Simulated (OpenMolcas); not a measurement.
# C2H2OS (SMILES O=C1CS1): RI-MP2/MINI (Cholesky decomposition, electric field 0.005 a.u., field axis z)

What is the energy change on altering one bond length of C2H2OS at RI-MP2/MINI (Cholesky decomposition, electric field 0.005 a.u., field axis z)? 

Program for the calculation: OpenMolcas 26.06.

5 further runs of the same task are left out: 5 set aside as unsound or not needed.

**1. The structure to begin with**

The species is C2H2OS (6 atoms), meant as a singlet with charge 0. SMILES: `O=C1CS1`. The shape is that of a GFN2-xTB optimisation.

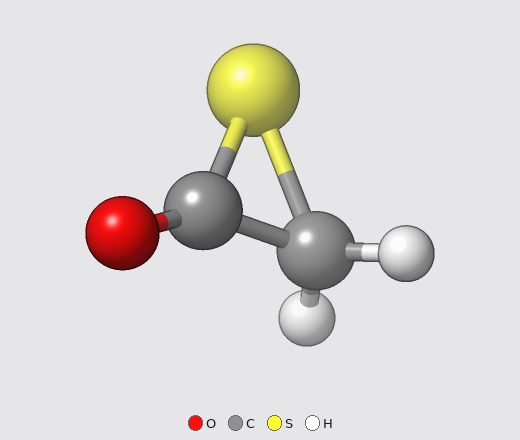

The structure, seen from a chosen angle (oxygen red, carbon grey, sulfur yellow, hydrogen white).

**2. A single-point energy at RI-MP2/MINI (Cholesky decomposition, electric field 0.005 a.u., field axis z)**

The input, run.inp:

```
* C2H2OS RI-MP2
&GATEWAY
BasLib
$CurrDir
Coord
6
angstrom
O       -0.059420      -1.899220       0.518630
C       -0.196130      -0.805590       0.097170
C        0.264980       0.569090       0.022320
S       -1.248520       0.110080      -0.930290
H        1.138070       0.799560      -0.574840
H        0.101030       1.226080       0.867010
Basis
MINI
Group
NoSym
&SEWARD
Medium
&FFPT
Dipole
Z -0.005
&SCF
PrOrbitals
1 1
&MBPT2
Frozen
8
```

The basis set MINI is read from a file made from the Basis Set Exchange's data (not shown).

On the command line:

```
$ export MOLCAS_MEM=1860
$ pymolcas run.inp > run.log
```

Output:

```text
--- Start Module: gateway ---
[...]
--- Stop Module: gateway /rc=_RC_ALL_IS_WELL_ ---
[...]
      Basis functions           26
[...]
--- Start Module: scf ---
[...]
       Convergence after  13 Iterations
[...]
::    Total SCF energy                               -546.0288346661
[...]
      Total spin, S                                     0.0000000000
[...]
      Total electronic charge=   38.000000
      Total            charge=   -0.000000
[...]
      Dipole Moment (debye):
      Origin of the operator (angstrom)=   -0.5244   -0.3738   -0.2665
                   X=  8.7239E-01               Y=  1.8465E+00               Z=  2.1797E-01           Total=  2.0538E+00
      Quadrupole Moment (debye*angstrom):
[...]
--- Stop Module: scf /rc=_RC_ALL_IS_WELL_ ---
--- Start Module: mbpt2 ---
[...]
WARNING!
Default frozen orbitals as non valence orbitals is overwritten by user input.
Default values:   8
[...]
       Reference weight ( Cref**2 )         =        0.91128
::    Total MBPT2 energy                             -546.2121630007
[...]
--- Stop Module: mbpt2 /rc=_RC_ALL_IS_WELL_ ---
[...]
```

Run time: 1.9 s. Hardware: 1 thread of Arm Neoverse V1, shared host; peak memory 0.25 GiB.

**3. The distorted shape, same level**

The input, run.inp:

```
&gateway
baslib
$CurrDir
coord
6
angstrom
O       -0.495976      -2.014458       0.817218
C       -0.632686      -0.920828       0.395758
C       -0.171576       0.453852       0.320908
S       -1.685076      -0.005158      -0.631702
H        1.138070       0.799560      -0.574840
H       -0.335526       1.110842       1.165598
basis
MINI
group
NoSym
&seward
medium
&ffpt
dipole
Z -0.005
&scf
prorbitals
1 1
&mbpt2
frozen
8
```

The basis set MINI is read from a file made from the Basis Set Exchange's data (not shown).

On the command line:

```
$ export MOLCAS_MEM=1860
$ pymolcas run.inp > run.log
```

Output:

```text
--- Start Module: gateway ---
[...]
--- Stop Module: gateway /rc=_RC_ALL_IS_WELL_ ---
[...]
      Basis functions           26
[...]
--- Start Module: scf ---
[...]
       Convergence after  14 Iterations
[...]
::    Total SCF energy                               -545.9735898347
[...]
      Total spin, S                                     0.0000000000
[...]
      Total electronic charge=   38.000000
      Total            charge=   -0.000000
[...]
      Dipole Moment (debye):
      Origin of the operator (angstrom)=   -0.9550   -0.4875    0.0280
                   X=  1.3126E+00               Y=  2.0884E+00               Z=  4.2776E-02           Total=  2.4670E+00
      Quadrupole Moment (debye*angstrom):
[...]
--- Stop Module: scf /rc=_RC_ALL_IS_WELL_ ---
--- Start Module: mbpt2 ---
[...]
WARNING!
Default frozen orbitals as non valence orbitals is overwritten by user input.
Default values:   8
[...]
       Reference weight ( Cref**2 )         =        0.89921
::    Total MBPT2 energy                             -546.1716384245
[...]
--- Stop Module: mbpt2 /rc=_RC_ALL_IS_WELL_ ---
[...]
```

Wall time 1.9 s (1 thread of Arm Neoverse V1, shared host); peak memory 0.25 GiB.

**4. Outcome**

At RI-MP2/MINI (Cholesky decomposition, electric field 0.005 a.u., field axis z), 8 core orbitals frozen:

```
                                                         quantity          value
                                        first shape: total energy  -546.21216 Eh
                  first shape: dipole moment (mean-field density)         2.05 D
               first shape: HOMO–LUMO gap (Hartree–Fock orbitals)       14.31 eV
         first shape: correlation energy (8 core orbitals frozen)     -183.3 mEh
                                    distorted shape: total energy  -546.17164 Eh
              distorted shape: dipole moment (mean-field density)         2.47 D
           distorted shape: HOMO–LUMO gap (Hartree–Fock orbitals)       12.89 eV
     distorted shape: correlation energy (8 core orbitals frozen)     -198.0 mEh
energy change with the C3–H5 bond stretched from 1.083 to 1.624 Å       1.103 eV
```

What this shows: With the C3–H5 bond stretched from 1.083 to 1.624 Å the energy rises by 1.10 eV (106 kJ/mol). The first shape isn't relaxed at this level, so the change isn't measured from a minimum. The minimal basis adds a large error of its own. Mulliken charges (distorted shape) of the mean-field density run from -0.46 on C3 to +0.27 on H6; they depend strongly on the basis.
